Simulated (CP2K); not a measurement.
# Core excitations of 3-aminopyridine

Wanted: line positions and strengths at the C K edge of 3-aminopyridine.

Main program and level: CP2K 2026.2; linear-response TDDFT with core-valence separation, all-electron GAPW.

## (1) The structure

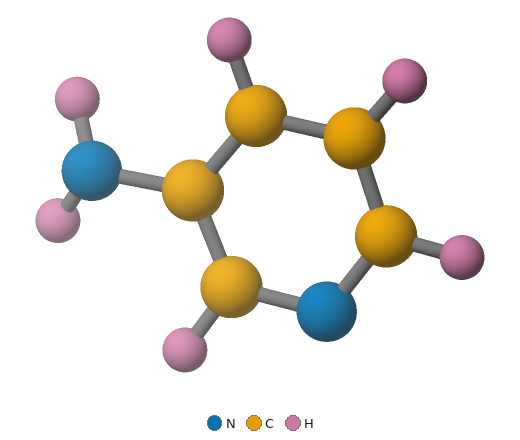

The cell as given, tilted (nitrogen blue, carbon orange, hydrogen pink).

Bond lengths: N1–C2 1.399 Å, C2–C3 1.393 Å, C3–C4 1.394 Å, C4–C5 1.385 Å, C5–N6 1.349 Å, C2–C7 1.395 Å, N6–C7 1.356 Å, N1–H8 1.016 Å, N1–H9 1.015 Å, C3–H10 1.086 Å, C4–H11 1.084 Å, C5–H12 1.086 Å, C7–H13 1.086 Å. Angles: N1–C2–C3 120.6°, N1–C2–C7 122.1°, C3–C2–C7 116.4°, C2–N1–H8 114.0°, C2–N1–H9 113.9°, H8–N1–H9 112.2°, C2–C3–C4 120.2°, C2–C3–H10 120.5°, C4–C3–H10 119.3°, C3–C4–C5 118.4°, C3–C4–H11 121.0°, C5–C4–H11 120.7°, C4–C5–N6 123.6°, C4–C5–H12 121.1°.

## (2) Relaxing the start structure

The start structure is a rough guess, built from the bonding pattern.

run.inp

```
&GLOBAL
  PROJECT mol
  RUN_TYPE GEO_OPT
  PRINT_LEVEL LOW
  PREFERRED_DIAG_LIBRARY SCALAPACK
&END GLOBAL
&MOTION
  &GEO_OPT
    OPTIMIZER BFGS
    MAX_ITER 60
    MAX_FORCE 6.0E-4
    MAX_DR 6.0E-3
    RMS_DR 3.0E-3
  &END GEO_OPT
&END MOTION
&FORCE_EVAL
  &DFT
    BASIS_SET_FILE_NAME BASIS_MOLOPT_UZH
    POTENTIAL_FILE_NAME POTENTIAL_UZH
    CHARGE 0
    &MGRID
      CUTOFF 320
      REL_CUTOFF 40
    &END MGRID
    &SCF
      EPS_SCF 1.0E-6
      MAX_SCF 60
    &END SCF
    &XC
      &XC_FUNCTIONAL PBE
      &END XC_FUNCTIONAL
    &END XC
  &END DFT
  &SUBSYS
    &CELL
      ABC 13 13 13
      PERIODIC XYZ
    &END CELL
    &TOPOLOGY
      &CENTER_COORDINATES
      &END CENTER_COORDINATES
    &END TOPOLOGY
    &COORD
      N     2.130400   -0.069800    0.528000
      C     0.799000    0.044000    0.112400
      C    -0.109400   -0.984200    0.356000
      C    -1.459100   -0.813500    0.050400
      C    -1.869500    0.407600   -0.457400
      N    -1.038200    1.450300   -0.658100
      C     0.265000    1.249100   -0.343900
      H     2.766900    0.564700    0.054500
      H     2.477500   -1.023900    0.540700
      H     0.224100   -1.924100    0.786000
      H    -2.174000   -1.610900    0.217900
      H    -2.910100    0.588300   -0.710500
      H     0.897300    2.122300   -0.475900
    &END COORD
    &KIND N
      BASIS_SET TZV2P-MOLOPT-PBE-GTH-q5
      POTENTIAL GTH-PBE-q5
    &END KIND
    &KIND C
      BASIS_SET TZV2P-MOLOPT-PBE-GTH-q4
      POTENTIAL GTH-PBE-q4
    &END KIND
    &KIND H
      BASIS_SET TZV2P-MOLOPT-PBE-GTH-q1
      POTENTIAL GTH-PBE-q1
    &END KIND
  &END SUBSYS
&END FORCE_EVAL
```

Started as:

```console
> OMP_NUM_THREADS=2 cp2k.psmp -i run.inp -o run.out
```

Numbers of over 12 decimals in the logs are rounded to 6 here.

The log of the run:

```text
 [... set-up and first SCF ...]
    17 DIIS/Diag.  0.10E-05    1.1     0.00000094       -51.8878066397 -3.63E-12
  *** SCF run converged in    17 steps ***
  Electronic density on regular grids:        -35.9999999999        0.0000000001
  Core density on regular grids:               35.9999999975       -0.0000000025
  Total charge density on r-space grids:       -0.0000000023
  Total charge density g-space grids:          -0.0000000023
  Overlap energy of the core charge distribution:               2.71926e-06
[...]
Total charge density on r-space grids:       -0.0000000022
  Total charge density g-space grids:          -0.0000000022
  Overlap energy of the core charge distribution:               2.32761e-06
  Self energy of the core charge distribution:               -124.791425
  Core Hamiltonian energy:                                     38.468971
  Hartree energy:                                              50.333883
  Exchange-correlation energy:                                -15.901498
  Total energy:                                               -51.890067
 ENERGY| Total FORCE_EVAL ( QS ) energy [hartree]            -51.890067
```

It took 4 min on 2 threads of Arm Neoverse V2, shared host; peak memory 1.2 GiB.

The optimisation converged. Bond lengths (Å): N1–C2 1.394, C2–C3 1.405, C2–C7 1.413, C3–C4 1.393, C4–C5 1.398, C5–N6 1.345, N6–C7 1.338, N–H 1.015, C–H 1.090 to 1.096.

## (3) C K edge, PBEh(45%), aug-cc-pVDZ

One atom of each bonding pattern is excited: C2 (bonded to 2 C and N), C3 (bonded to 2 C and H), C4 (bonded to 2 C and H), C5 (bonded to C, N and H) and C7 (bonded to C, N and H).

run.inp

```
&GLOBAL
  PROJECT mol
  RUN_TYPE ENERGY
  PRINT_LEVEL LOW
  PREFERRED_DIAG_LIBRARY SCALAPACK
&END GLOBAL
&FORCE_EVAL
  &DFT
    BASIS_SET_FILE_NAME EMSL_BASIS_SETS
    POTENTIAL_FILE_NAME POTENTIAL
    AUTO_BASIS RI_XAS MEDIUM
    CHARGE 0
    &MGRID
      CUTOFF 300
      REL_CUTOFF 50
      NGRIDS 5
    &END MGRID
    &QS
      METHOD GAPW
    &END QS
    &POISSON
      PERIODIC NONE
      PSOLVER WAVELET
    &END POISSON
    &SCF
      SCF_GUESS ATOMIC
      EPS_SCF 1.0E-07
      MAX_SCF 60
    &END SCF
    &XC
      &XC_FUNCTIONAL
        &HYB_GGA_XC_PBEH
          _BETA 0.45
        &END HYB_GGA_XC_PBEH
      &END XC_FUNCTIONAL
      &HF
        FRACTION 0.45
        &MEMORY
          MAX_MEMORY 4800
        &END MEMORY
      &END HF
    &END XC
    &XAS_TDP
      &DONOR_STATES
        DEFINE_EXCITED BY_INDEX
        ATOM_LIST 2 3 4 5 7
        STATE_TYPES 1s 1s 1s 1s 1s
        N_SEARCH 7
        LOCALIZE
      &END DONOR_STATES
      TAMM_DANCOFF T
      N_EXCITED 30
      GRID C 150 200
      &KERNEL
        RI_REGION 3
        &XC_FUNCTIONAL
          &HYB_GGA_XC_PBEH
            _BETA 0.45
          &END HYB_GGA_XC_PBEH
        &END XC_FUNCTIONAL
        &EXACT_EXCHANGE
          FRACTION 0.45
        &END EXACT_EXCHANGE
      &END KERNEL
    &END XAS_TDP
    &LOCALIZE
    &END LOCALIZE
  &END DFT
  &SUBSYS
    &CELL
      ABC 14 14 14
      PERIODIC NONE
    &END CELL
    &TOPOLOGY
      &CENTER_COORDINATES
      &END CENTER_COORDINATES
    &END TOPOLOGY
    &COORD
      N     2.129768   -0.078379    0.513389
      C     0.785625    0.038391    0.161232
      C    -0.128924   -1.007163    0.370143
      C    -1.471184   -0.802084    0.060153
      C    -1.875821    0.436363   -0.447229
      N    -1.017518    1.450829   -0.656264
      C     0.271286    1.246679   -0.359339
      H     2.760840    0.581790    0.069212
      H     2.506041   -1.021051    0.534991
      H     0.211227   -1.961240    0.776718
      H    -2.199610   -1.598474    0.212784
      H    -2.921214    0.625871   -0.697937
      H     0.949485    2.088468   -0.537853
    &END COORD
    &KIND N
      BASIS_SET aug-cc-pVDZ
      POTENTIAL ALL
    &END KIND
    &KIND C
      BASIS_SET aug-cc-pVDZ
      POTENTIAL ALL
    &END KIND
    &KIND H
      BASIS_SET aug-cc-pVDZ
      POTENTIAL ALL
    &END KIND
  &END SUBSYS
&END FORCE_EVAL
```

The log of the run:

```text
[banner, memory and clock lines left out]
 [... set-up lines ...]
 [... banner ...]
 TOTAL NUMBERS AND MAXIMUM NUMBERS
  Total number of            - Atomic kinds:                                   3
                             - Atoms:                                         13
                             - Shell sets:                                    86
                             - Shells:                                        93
                             - Primitive Cartesian functions:                161
                             - Cartesian basis functions:                    229
                             - Spherical basis functions:                    215
  Maximum angular momentum of the orbital basis functions:                     2
 SCF PARAMETERS         Density guess:                                    ATOMIC
                        max_scf:                                              60
                        max_scf_history:                                       0
                        max_diis:                                              4
                        eps_scf:                                        1.00E-07
                        eps_scf_history:                                0.00E+00
                        eps_diis:                                       1.00E-01
                        eps_eigval:                                     1.00E-05
                        level_shift [a.u.]:                             0.000000
                        Mixing method:                           DIRECT_P_MIXING
                        No outer SCF
 Extrapolation method: initial_guess
 Number of electrons:                                                         50
 Number of occupied orbitals:                                                 25
 Number of molecular orbitals:                                                25
 Number of orbital functions:                                                215
 Number of independent orbital functions:                                    215
 SCF WAVEFUNCTION OPTIMIZATION
  Step     Update method      Time    Convergence         Total energy    Change
     1 P_Mix/Diag. 0.40E+00   18.6     1.96395599      -305.5687939235 -3.06E+02
     2 P_Mix/Diag. 0.40E+00    3.7     1.16217164      -304.4182545452  1.15E+00
     3 P_Mix/Diag. 0.40E+00    3.7     0.69417039      -303.8910392539  5.27E-01
     4 P_Mix/Diag. 0.40E+00    3.7     0.40880554      -303.6374583307  2.54E-01
     5 P_Mix/Diag. 0.40E+00    3.8     0.23782504      -303.5086798352  1.29E-01
     6 P_Mix/Diag. 0.40E+00    3.7     0.13647568      -303.4400892776  6.86E-02
     7 P_Mix/Diag. 0.40E+00    3.7     0.07711339      -303.4021644096  3.79E-02
     8 DIIS/Diag.  0.18E-02    3.7     0.06759279      -303.3806169557  2.15E-02
     9 DIIS/Diag.  0.20E-03    3.7     0.00023964      -303.3501295350  3.05E-02
    10 DIIS/Diag.  0.13E-03    3.7     0.00066210      -303.3501296330 -9.80E-08
    11 DIIS/Diag.  0.13E-03    3.8     0.00026852      -303.3501296787 -4.57E-08
    12 DIIS/Diag.  0.10E-04    3.7     0.00003915      -303.3501297038 -2.51E-08
    13 DIIS/Diag.  0.77E-05    3.6     0.00001019      -303.3501297041 -2.67E-10
    14 DIIS/Diag.  0.40E-05    3.7     0.00000212      -303.3501297042 -4.88E-11
    15 DIIS/Diag.  0.18E-05    3.7     0.00000211      -303.3501297042 -1.27E-11
    16 DIIS/Diag.  0.36E-06    3.7     0.00000064      -303.3501297042 -4.04E-12
    17 DIIS/Diag.  0.41E-06    3.7     0.00000017      -303.3501297042  1.14E-13
    18 DIIS/Diag.  0.97E-07    3.7     0.00000007      -303.3501297042 -2.27E-13
  *** SCF run converged in    18 steps ***
  Electronic density on regular grids:        -36.9242355402       13.0757644598
  Core density on regular grids:               50.0000000000       -0.0000000000
  Hard and soft densities (Lebedev):         -269.2128907608     -256.1371259190
  Total Rho_soft + Rho1_hard - Rho1_soft      -50.0000003820
  Total charge density (r-space):              -0.0000003820
  Total Rho_soft + Rho0_soft (g-space):        -0.0000004542
  Overlap energy of the core charge distribution:               8.81669e-06
  Self energy of the core charge distribution:               -249.625730
  Core Hamiltonian energy:                                    -48.590459
  Hartree energy:                                              95.830398
  Exchange-correlation energy:                                 -9.742940
  Hartree-Fock Exchange energy:                               -18.554731
  GAPW| Exc from hard and soft atomic rho1:                   -14.537744
  GAPW| local Eh = 1 center integrals:                        -58.128932
  Total energy:                                              -303.350130
  !===========================================================================!
  !                              XAS TDP                                      !
  !    Starting TDDFPT driven X-rays absorption spectroscopy calculations     !
  !===========================================================================!
  # Create and initialize the XAS_TDP environment
 LOCALIZE| The spread relative to a set of orbitals is computed
 LOCALIZE| Orbitals to be localized: Those with index between          1 and        7
 LOCALIZE| Spread defined by the Berry phase operator
[...]
[... set-up lines ...]
  XAS_TDP| Exact Exchange Kernel: Yes
  EXACT_EXCHANGE| Scale: 0.450
  EXACT_EXCHANGE| Potential : Coulomb
  EXACT_EXCHANGE| EPS_SCREENING: 1.0E-08
  XAS_TDP| Overlap matrix occupation:  1.00
  # Localizing core orbitals for better identification
    Spread Functional     sum_in -w_i ln(|z_in|^2)    sum_in w_i(1-|z_in|^2)
                          sum_in w_i(1-|z_in|^2)/n
    Initial Spread (Berry) :                 0.7254505307        0.7246574486
                                             0.1035224927
    Localization by iterative Jacobi rotation
    Localization  for spin   1 converged in      2 iterations
    Spread Functional     sum_in -w_i ln(|z_in|^2)    sum_in w_i(1-|z_in|^2)
                          sum_in w_i(1-|z_in|^2)/n
    Total Spread (Berry) :                   0.6340137811        0.6334640774
                                             0.0904948682
  # Diagonalize localized MOs wrt the KS matrix in the subspace of each excited
    atom for better donor state identification.
  # Assign the relevant subset of the    7  lowest energy MOs to excited atoms
                    Associated    Associated        Distance to   MO spread (Ang^2)
  Spin  MO index    atom index     atom kind    MO center (Ang)   -w_i ln(|z_ij|^2)
     1         3             2             C          6.025E-05           2.756E-02
     1         4             7             C          5.282E-05           2.757E-02
     1         5             5             C          6.293E-05           2.757E-02
     1         6             3             C          1.158E-05           2.757E-02
     1         7             4             C          9.466E-06           2.757E-02
  # Integrating the xc kernel on the atomic grids ...
      Excited atom, natoms in RI_REGION:
                 2                   11
                 3                   10
                 4                    9
                 5                    8
                 7                    9
  # Computing the RI 3-center Coulomb integrals ...
  # Computing the RI 3-center Exchange integrals for batch    1(/   3) of 2 atoms of kind: C
  # Start of calculations for donor state of type 1s for atom   4 of kind C
    The following localized MO(s) have been associated with the donor state(s)
    based on the overlap with the components of a minimal STO basis:
                                             Spin   MO index     overlap(sum)
                                                1          7          0.97992
    The next best overlap for spin 1 is 0.00000 for MO with index    1
    Mulliken population analysis retricted to the associated MO(s) yields:
                                                  Spin  MO index     charge
                                                     1         7      0.979
    Calculations done:
    First singlet XAS excitation energy (eV):                281.400107
  # Start of calculations for donor state of type 1s for atom   5 of kind C
    The following localized MO(s) have been associated with the donor state(s)
    based on the overlap with the components of a minimal STO basis:
                                             Spin   MO index     overlap(sum)
                                                1          5          0.98512
    The next best overlap for spin 1 is 0.00000 for MO with index    1
    Mulliken population analysis retricted to the associated MO(s) yields:
                                                  Spin  MO index     charge
                                                     1         5      0.984
    Calculations done:
    First singlet XAS excitation energy (eV):                281.947500
  # Computing the RI 3-center Exchange integrals for batch    2(/   3) of 1 atoms of kind: C
  # Start of calculations for donor state of type 1s for atom   7 of kind C
    The following localized MO(s) have been associated with the donor state(s)
    based on the overlap with the components of a minimal STO basis:
                                             Spin   MO index     overlap(sum)
                                                1          4          0.98508
    The next best overlap for spin 1 is 0.00000 for MO with index    1
    Mulliken population analysis retricted to the associated MO(s) yields:
                                                  Spin  MO index     charge
                                                     1         4      0.984
    Calculations done:
    First singlet XAS excitation energy (eV):                281.795813
  # Computing the RI 3-center Exchange integrals for batch    3(/   3) of 2 atoms of kind: C
  # Start of calculations for donor state of type 1s for atom   2 of kind C
    The following localized MO(s) have been associated with the donor state(s)
    based on the overlap with the components of a minimal STO basis:
                                             Spin   MO index     overlap(sum)
                                                1          3          0.98093
    The next best overlap for spin 1 is 0.00000 for MO with index    1
    Mulliken population analysis retricted to the associated MO(s) yields:
                                                  Spin  MO index     charge
                                                     1         3      0.980
    Calculations done:
    First singlet XAS excitation energy (eV):                282.700696
  # Start of calculations for donor state of type 1s for atom   3 of kind C
    The following localized MO(s) have been associated with the donor state(s)
    based on the overlap with the components of a minimal STO basis:
                                             Spin   MO index     overlap(sum)
                                                1          6          0.97827
    The next best overlap for spin 1 is 0.00000 for MO with index    1
    Mulliken population analysis retricted to the associated MO(s) yields:
                                                  Spin  MO index     charge
                                                     1         6      0.977
    Calculations done:
    First singlet XAS excitation energy (eV):                281.371593
  !===========================================================================!
  !     End of TDDFPT driven X-rays absorption spectroscopy calculations      !
  !===========================================================================!
 ENERGY| Total FORCE_EVAL ( QS ) energy [hartree]           -303.350130
```

Wall time 1.8 min (2 threads); peak memory 2.6 GiB; 3.2 min of CPU time.

215 basis functions. The leading line of an atom is its first one with 35 % of the strongest within 2.5 eV of its lowest line over the strength cut. The first lines with a strength over 0.0015, states within 0.01 eV together:

| atom | energy (eV) | states | strength, one atom |
| --- | --- | --- | --- |
| C2 (bonded to 2 C and N) | 282.70 | 1 | 0.0601 |
|  | 285.56 | 1 | 0.0015 |
|  | 286.29 | 1 | 0.0019 |
|  | 286.52 | 1 | 0.0019 |
|  | 287.05 | 1 | 0.0043 |
|  | 287.31 | 1 | 0.0017 |
|  | 288.45 | 1 | 0.0048 |
| C3 (bonded to 2 C and H) | 281.37 | 1 | 0.0484 |
|  | 284.27 | 1 | 0.0118 |
|  | 285.09 | 1 | 0.0021 |
|  | 285.53 | 1 | 0.0027 |
|  | 285.98 | 1 | 0.0021 |
|  | 286.26 | 1 | 0.0020 |
|  | 286.91 | 1 | 0.0026 |
| C4 (bonded to 2 C and H) | 281.40 | 1 | 0.0510 |
|  | 283.34 | 1 | 0.0017 |
|  | 284.27 | 1 | 0.0112 |
|  | 285.07 | 1 | 0.0015 |
|  | 285.89 | 1 | 0.0035 |
|  | 285.97 | 1 | 0.0022 |
|  | 285.98 | 1 | 0.0021 |
| C5 (bonded to C, N and H) | 281.95 | 1 | 0.0526 |
|  | 283.40 | 1 | 0.0017 |
|  | 284.89 | 1 | 0.0093 |
|  | 285.53 | 1 | 0.0019 |
|  | 286.23 | 1 | 0.0017 |
|  | 286.47 | 1 | 0.0016 |
|  | 287.29 | 1 | 0.0036 |
| C7 (bonded to C, N and H) | 281.80 | 1 | 0.0484 |
|  | 283.96 | 1 | 0.0024 |
|  | 284.91 | 1 | 0.0096 |
|  | 285.64 | 1 | 0.0064 |
|  | 286.41 | 1 | 0.0027 |
|  | 286.62 | 1 | 0.0029 |
|  | 287.30 | 1 | 0.0019 |

On this uncorrected scale the thresholds (GW2X ionisation energy less its shift, from the run below) lie at C2 287.4, C3 286.4, C4 286.2, C5 286.6 and C7 286.8 eV; lines above them are discretised continuum.

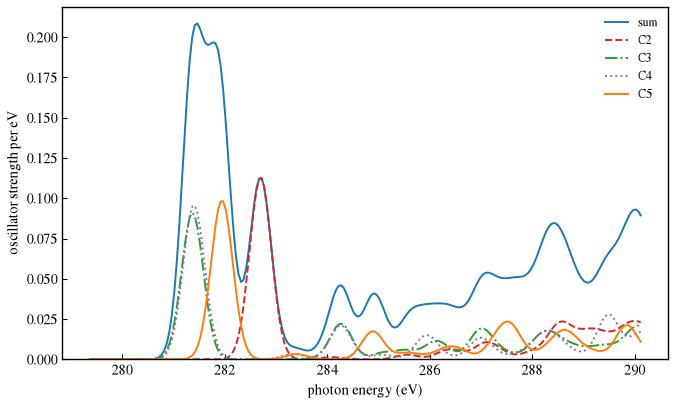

The C K spectrum of all atoms, Gaussian full width 0.5 eV.

(Part 1 of 2 ends here.)

[Banner, clock and machine lines of the logs are left out without a mark of their own.]

[Logs are printed without paths, hosts, clocks, repeated set-up lines and the standing remarks that a program may print on its own settings, such as how far it seeks lower states.]

[Hosts, paths, dates, database ids (printed as entryN), source tags and the programs' standing remarks are cut or masked in the printed files.]
